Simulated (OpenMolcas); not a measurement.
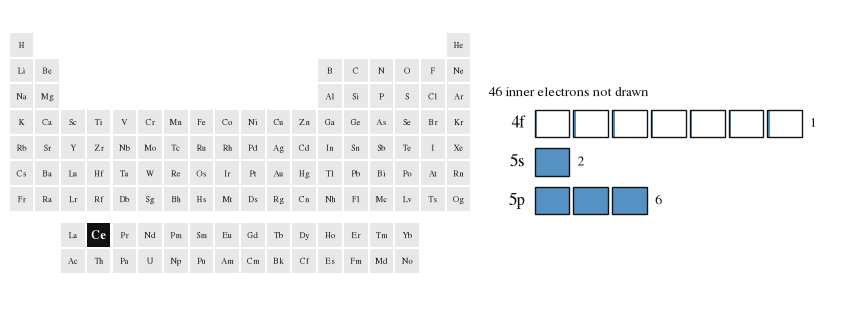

Fig. 1: Left, the place of cerium in the periodic table; right, the outer shells of the leading configuration of the lowest level: a box for each of the 2l + 1 orbitals, shaded by the share of the shell that is filled, with the electron count at the right.

# Multiconfigurational calculation, with input and output: Ce³⁺ complex

System: Ce³⁺ with 6 ligands (O; octahedron, 2.237 Å), embedded in CaO by model potentials and point charges, whose field is part of the energies.
Method: state-averaged CASSCF, active space 1 electron in the shell 4f, basis ANO-RCC-VDZP on the metal and ANO-RCC-VDZP on the ligands, DKH2 scalar Hamiltonian, spin-orbit coupling by RASSI with atomic mean-field integrals (OpenMolcas).

## The input
```
&GATEWAY
Basis set
Ce.ANO-RCC-VDZP.
Ce1 0.0 0.0 0.0 Angstrom
End of basis
Basis set
O.ANO-RCC-VDZP.
L1 2.237000 0.000000 0.000000 Angstrom
L2 0.000000 2.237000 0.000000 Angstrom
L3 0.000000 0.000000 2.237000 Angstrom
End of basis
Basis set
Ca.EMB-AIMP.Pascual.13s7p.1s1p.ECP.CaO.
PseudoCharge
* 3 symmetry-unique lattice sites within 7.6 angstrom
End of basis
Basis set
Ca.EMB-AIMP.Pascual.0s.0s.ECP.CaO.
PseudoCharge
* 24 symmetry-unique lattice sites within 7.6 angstrom
End of basis
Basis set
O.EMB-AIMP.Pascual.0s.0s.ECP.CaO.
PseudoCharge
* 31 symmetry-unique lattice sites within 7.6 angstrom
End of basis
Symmetry
XYZ
AngMom=0.0 0.0 0.0
AMFI
RICD
XField
1037 Angstrom 0
* Evjen-weighted lattice charges
&SEWARD
&RASSCF
FileOrb=start.orb
Symmetry=2
Spin=2
nActEl=1 0 0
Inactive=30 27
Ras2=0 7
CIRoot=7 7 1
SDav=7
CIMx=300
Iter=150 100
PrWF=0.3
OrbListing=Nothing
MaxOrb=0
LevShft=1.0
>>> COPY $Project.JobIph JOB001
&RASSI
NrOfJobIphs=1 7
1 2 3 4 5 6 7
IphNames
JOB001
EJob
SpinOrbit
DIPRint=1.0
SOCoupling=1000.0
Subsets=2
Property=9
'ANGMOM' 1 'ANGMOM' 2 'ANGMOM' 3 'MLTPL  1' 1 'MLTPL  1' 2 'MLTPL  1' 3
'AMFI' 1 'AMFI' 2 'AMFI' 3
SOProperty=3
'ANGMOM' 1 'ANGMOM' 2 'ANGMOM' 3
```

The file start.orb holds starting orbitals from an earlier step. A driver script formed the levels outside the program, from RASSI's spin-orbit matrix and the active-space energies, averaged over the components of each term or state.

Command:
```bash
OMP_NUM_THREADS=1 MOLCAS_MEM=2457 MOLCAS_PROJECT=a pymolcas a.inp > a.log  # once for each step of the input, in one work folder
```

## Log (extracts)
```
--- SEWARD ---
Basis set label: CE.ANO-RCC...7S6P4D2F1G.

      Electronic valence basis set:
      ------------------
      Associated Effective Charge  58.000000 au
      Associated Actual Charge     58.000000 au
      Nuclear Model: Point charge

      Shell  nPrim  nBasis  Cartesian Spherical Contaminant
         s      25       7        X
         p      22       6        X
         d      15       4                 X
         f      11       2                 X
         g       4       1                 X
                  Relativistic Douglas-Kroll-Hess integrals:
                    - DKH order of Hamiltonian: 2
                    - DKH order of Properties : 0
                  Atomic mean-field integrals
--- RASSCF ---
Wave function specifications:
      -----------------------------

      Number of closed shell electrons         114
      Number of electrons in active shells       1
      Max number of holes in RAS1 space          0
      Max nr of electrons in RAS3 space          0
      Number of inactive orbitals               57
      Number of active orbitals                  7
      Number of secondary orbitals             112
      Spin quantum number                      0.5
      State symmetry                             2
Orbital specifications:
      -----------------------

      Symmetry species                           1   2
                                                ag  au
      Frozen orbitals                            0   0
      Inactive orbitals                         30  27
      Active orbitals                            0   7
      RAS1 orbitals                              0   0
      RAS2 orbitals                              0   7
      RAS3 orbitals                              0   0
      Secondary orbitals                        60  52
      Deleted orbitals                           0   0
      Number of basis functions                 90  86
      Number of CSFs                             7
      Number of root(s) required                 7
      Iter CI   SX   CI       RASSCF       Energy    max ROT     max BLB   max BLB  Level Ln srch  Step   QN
          iter iter root      energy       change     param      element    value   shift minimum  type update
 Nr of preliminary CI iterations:   1
      Total energies have been shifted. Add                -9000.00 au
        1   1    9    0  -308.75127026    0.00E+00  -7.16E-02   26  68 2 -4.80E-01*  0.65   0.00    SX    NO
        2   1   10    0  -310.45030909   -1.70E+00* -5.90E-02   30  33 1  2.08E-01*  0.59   0.00    SX    NO
        3   1   10    0  -310.73393424   -2.84E-01* -2.25E-02   30  33 1  7.67E-02*  0.68   0.00    SX    NO
        4   1   10    0  -310.77647239   -4.25E-02* -1.15E-02   30  33 1  3.97E-02*  0.69   0.00    SX    NO
        5   1   10    0  -310.78761076   -1.11E-02* -1.15E-02   30  33 1  1.89E-02*  0.70   2.10    LS   YES
        6   1    9    0  -310.79179475   -4.18E-03* -1.58E-03   12  44 2 -6.00E-03*  0.71   1.10    QN   YES
        7   1    8    0  -310.79222475   -4.30E-04* -1.29E-03   12  31 2  2.59E-03*  0.71   1.45    QN   YES
        8   1    8    0  -310.79233373   -1.09E-04*  4.27E-04   30  33 1 -9.72E-04*  0.71   1.16    QN   YES
        9   1    7    0  -310.79234272   -8.99E-06* -2.31E-04   30  33 1 -3.81E-04*  0.71   1.39    QN   YES
       10   1    6    0  -310.79234444   -1.73E-06* -6.00E-05   12  31 2  1.24E-04*  0.71   1.24    QN   YES
       11   1    6    0  -310.79234461   -1.71E-07* -8.99E-05   12  31 2  4.91E-05   0.71   2.50    LS   YES
       12   1    6    0  -310.79234447    1.46E-07* -4.90E-05   12  44 2 -1.42E-04*  0.71   0.22    LS   YES
       13   1    6    0  -310.79234461   -1.45E-07*  2.50E-05   12  44 2 -6.09E-05   0.71   1.43    QN   YES
       14   1    5    0  -310.79234465   -3.54E-08*  6.94E-06   15  45 2  1.75E-05   0.71   1.23    QN   YES
       15   1    5    0  -310.79234464    5.92E-09   3.93E-06   12  31 2  8.89E-06   0.71   0.12    QN   YES
      Convergence after 15 iterations
       16   1    5    0  -310.79234464   -4.95E-10   3.93E-06   12  31 2  3.75E-06   0.71   0.12    QN   YES
      Natural orbitals and occupation numbers for root  1
      sym 2:  -0.000000   1.000000   0.000000   0.000000   0.000000   0.000000  -0.000000
      Natural orbitals and occupation numbers for root  2
      sym 2:   0.000000   0.000000  -0.000000  -0.000000   0.000000   1.000000  -0.000000
      Natural orbitals and occupation numbers for root  3
      sym 2:   0.000000   0.000000   1.000000   0.000000   0.000000   0.000000  -0.000000
::    RASSCF root number  1 Total energy:  -9310.80306628
::    RASSCF root number  2 Total energy:  -9310.79578893
::    RASSCF root number  3 Total energy:  -9310.79578893
::    RASSCF root number  4 Total energy:  -9310.79578893
::    RASSCF root number  5 Total energy:  -9310.78532648
::    RASSCF root number  6 Total energy:  -9310.78532648
::    RASSCF root number  7 Total energy:  -9310.78532648
--- RASSI ---
SPIN-FREE ENERGIES:
  (Shifted by EMIN (a.u.) =      -9310.8030662778)

 SF State       Relative EMIN(au)   Rel lowest level(eV)    D:o, cm**(-1)

     1             0.0000000000        0.0000000000              0.0000
     2             0.0072773513        0.1980268183           1597.1940
     3             0.0072773513        0.1980268183           1597.1940
     4             0.0072773513        0.1980268183           1597.1940
     5             0.0177397941        0.4827243882           3893.4348
     6             0.0177397941        0.4827243882           3893.4348
     7             0.0177397941        0.4827243882           3893.4348
     Dipole printing threshold changed to   1.00000000E+00
Eigenvalues of complex Hamiltonian:
   -----------------------------------
  (Shifted by EMIN (a.u.) =      -9310.8030662778)

 SO State       Relative EMIN(au)   Rel lowest level(eV)    D:o, cm**(-1)

     1            -0.0029867512        0.0000000000              0.0000
     2            -0.0029867512        0.0000000000              0.0000
     3             0.0055183123        0.2314345668           1866.6457
     4             0.0055183123        0.2314345668           1866.6457
     5             0.0055183124        0.2314345687           1866.6457
     6             0.0055183124        0.2314345687           1866.6457
     7             0.0087735485        0.3200140554           2581.0874
     8             0.0087735485        0.3200140554           2581.0874
     9             0.0181685954        0.5756663068           4643.0619
    10             0.0181685954        0.5756663068           4643.0619
    11             0.0181685955        0.5756663088           4643.0619
    12             0.0181685955        0.5756663088           4643.0619
    13             0.0218908234        0.6769532908           5459.9965
    14             0.0218908234        0.6769532908           5459.9965
Weights of the five most important spin-orbit-free states for each spin-orbit state.

 SO State  Total energy (au)           Spin-free states, spin, and weights
 -------------------------------------------------------------------------------------------------------
    1        -0.002987       1 0.5  0.7460    2 0.5  0.0847    3 0.5  0.0847    4 0.5  0.0847    6 0.5  0.0000
    2        -0.002987       1 0.5  0.7460    2 0.5  0.0847    3 0.5  0.0847    4 0.5  0.0847    6 0.5  0.0000
    3         0.005518       4 0.5  0.4448    3 0.5  0.2165    2 0.5  0.1408    5 0.5  0.1121    6 0.5  0.0838
    4         0.005518       4 0.5  0.4432    3 0.5  0.2170    2 0.5  0.1418    5 0.5  0.1121    6 0.5  0.0838
    5         0.005518       2 0.5  0.3939    3 0.5  0.3182    7 0.5  0.1299    4 0.5  0.0899    6 0.5  0.0481
    6         0.005518       2 0.5  0.3929    3 0.5  0.3177    7 0.5  0.1299    4 0.5  0.0914    6 0.5  0.0482
    7         0.008774       1 0.5  0.2540    4 0.5  0.2487    3 0.5  0.2487    2 0.5  0.2487    6 0.5  0.0000
    8         0.008774       1 0.5  0.2540    4 0.5  0.2487    3 0.5  0.2487    2 0.5  0.2487    6 0.5  0.0000
    9         0.018169       7 0.5  0.5286    6 0.5  0.1857    2 0.5  0.0956    5 0.5  0.0878    3 0.5  0.0807
   10         0.018169       7 0.5  0.5286    6 0.5  0.1858    2 0.5  0.0957    5 0.5  0.0877    3 0.5  0.0806
   11         0.018169       5 0.5  0.4470    6 0.5  0.3489    4 0.5  0.1103    3 0.5  0.0513    2 0.5  0.0363
   12         0.018169       5 0.5  0.4469    6 0.5  0.3490    4 0.5  0.1103    3 0.5  0.0513    2 0.5  0.0363
```

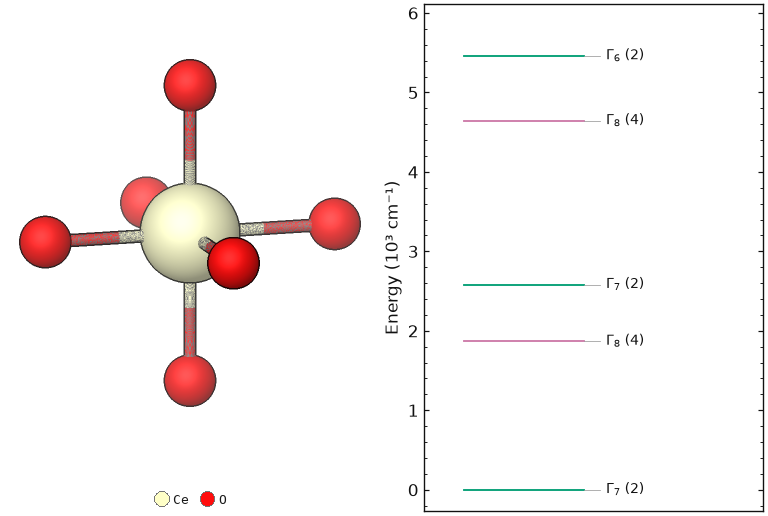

Fig. 2: Ce³⁺ (4f) as a dopant in CaO, a cluster with its 6 nearest O²⁻ at 2.237 Å (octahedron) embedded in model potentials and point charges; the geometry was set, not optimised, and its levels. Labels give the representation in O, Td, D4 or D3 as the site allows (double group for half-integer spin) where it could be assigned and, in brackets, the degeneracy; spin-free states, where drawn, share the zero of the spin-orbit levels. The ground level is Γ₇, a Kramers doublet, 100 % from states of spin multiplicity 2. Its principal g values are 0.50, 0.50 and 0.50, isotropic. The next level lies at 1,870 cm⁻¹ (Γ₈). The lowest J multiplet spreads over 1,870 cm⁻¹. The active orbitals hold 97 to 100 % metal character (Löwdin), and the Mulliken charge of the metal is +2.29.

## Summary

```tsv
quantity	value
outcome	converged
energy of the lowest spin-free term	−9310.80307 hartree
energy of the lowest spin-orbit level	−9310.80605 hartree
largest spread among components of a term	0.0 cm⁻¹
hardware	1 thread of Arm Neoverse V1, 24 GiB of memory available, shared host
wall time	21 s
peak memory	0.6 GiB
```

## Remarks

To bear in mind: the geometry is set by hand, with no relaxation.
